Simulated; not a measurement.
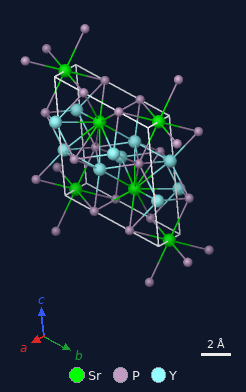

Starting structure of solid Sr3Y4P4 (a generated structure, set up in Immm). The picture is a ball-and-stick view of the cell of the calculation, seen slightly off an axis.

The start is a swapped structure.

Theory: DFT, PAW plane waves, r2SCAN.

The input:
```yaml
crystal:
  lattice:
    - [0.0, 4.944925, 0.0]
    - [0.0, 0.0, 7.599782]
    - [8.02537, 2.472462, -3.799891]
  atoms:
    - { symbol: Sr, position: [0.5, 0.0, 0.0] }
    - { symbol: P, position: [0.0, 0.312, 0.0] }
    - { symbol: P, position: [0.0, 0.688, 0.0] }
    - { symbol: P, position: [0.288, 0.212, 0.424] }
    - { symbol: P, position: [0.712, 0.788, 0.576] }
    - { symbol: Sr, position: [0.369, 0.631, 0.262] }
    - { symbol: Sr, position: [0.631, 0.369, 0.738] }
    - { symbol: "Y", position: [0.82, 0.37, 0.36] }
    - { symbol: "Y", position: [0.18, 0.01, 0.64] }
    - { symbol: "Y", position: [0.82, 0.99, 0.36] }
    - { symbol: "Y", position: [0.18, 0.63, 0.64] }
  symmetry: { tolerance: 0.0003 }
kpoints:
  mp_grid: { grid: [4, 4, 4], shift: [0, 0, 0] }
magnetization:
  spin_polarized: false
scf:
  occupations: { method: fermi_dirac, width: 0.0739 }
  lower_state_search: "off"
hamiltonian:
  pseudopotentials: { kind: paw }
  xc: r2scan
basis:
  ecutwfc: 500
  fft_grid_basis: typed
relax:
  max_steps: 60
  cell: { p_target: 0.0 }
output:
  forces: true
  stress: true
  eigenvalues: true
  bader: false
  populations: true
  elf: true
  write_potential: true
  volumetric_format: npy
  dos:
    e_range: [-12, 8]
    de: 0.05
    projected: { site_lists: { P: [P], Sr: [Sr], "Y": ["Y"] } }
  write_density: true
checkpoint:
  read: saved_state
```

Run as
```bash
dft run input.yaml --threads 2 --pin off --max-ram 2560MiB --backend cpu --events-out ev --progress --plain --runs-dir out
```

Where does the relaxation end?

Answer. The largest moves relative to the cell, 0.43 Å, are those of Sr6 and Sr7. Sr7 goes along [−1 1 2]. Largest moves by element: Sr 0.43 Å, P 0.33 Å, Y 0.13 Å. The drawn cell changes as follows: a 4.945 → 4.200 Å (−15.1 %), b 7.600 → 8.934 Å (+17.5 %), c 9.217 → 9.207 Å (−0.1 %), α 114.3° → 119.0°, β 74.4° → 76.8°; the volume changes by −3.3 %. Some distances before and after: P2–P3 2.858 → 4.027 Å, Sr6–Sr7 4.205 → 3.216 Å, Y8–Y10 2.888 → 3.479 Å, Sr6–Y11 3.360 → 3.898 Å. New near contacts form: Sr6–Sr7 (4.21 → 3.22 Å). Bond angles that change, for instance: P2–Sr1–P3 87.6° → 98.9°, P2–Sr1–P2 92.4° → 81.1°. The space group stays Immm (No. 71). Over 7 accepted moves (9 points after the start) the energy falls by 413 meV per atom. Largest force component: 2.1 eV/Å at the start, 0.0057 eV/Å at the end. The pressure goes from −1.80 to 0.02 GPa. The line search rejected the trial step at point 6 of the run, counted from 0. The SCF was repeated once at an unchanged geometry on a basis and grid sized afresh for the cell, which shifted the energy by 0.3 meV per atom at most. The run took 4.8 min on 2 threads of Arm Neoverse V2 (shared host), peak memory 1.6 GiB.

Final geometry:

```
CELL_PARAMETERS angstrom
0.00000 4.20022 0.00000
0.00000 0.00000 8.93353
7.77241 2.10011 -4.46677
ATOMIC_POSITIONS crystal
Sr 0.50000 0.00000 0.00000
P 0.00000 0.27463 0.00000
P 0.00000 0.72537 0.00000
P 0.26962 0.23038 0.46076
P 0.73038 0.76962 0.53924
Sr 0.39654 0.60346 0.20691
Sr 0.60346 0.39654 0.79309
Y 0.82789 0.36682 0.34421
Y 0.17211 0.02261 0.65579
Y 0.82789 0.97739 0.34421
Y 0.17211 0.63318 0.65579
```

The end point in the same view:

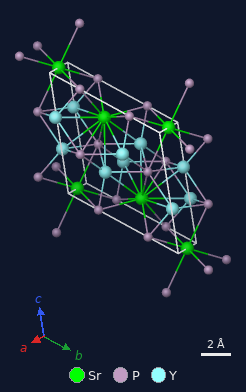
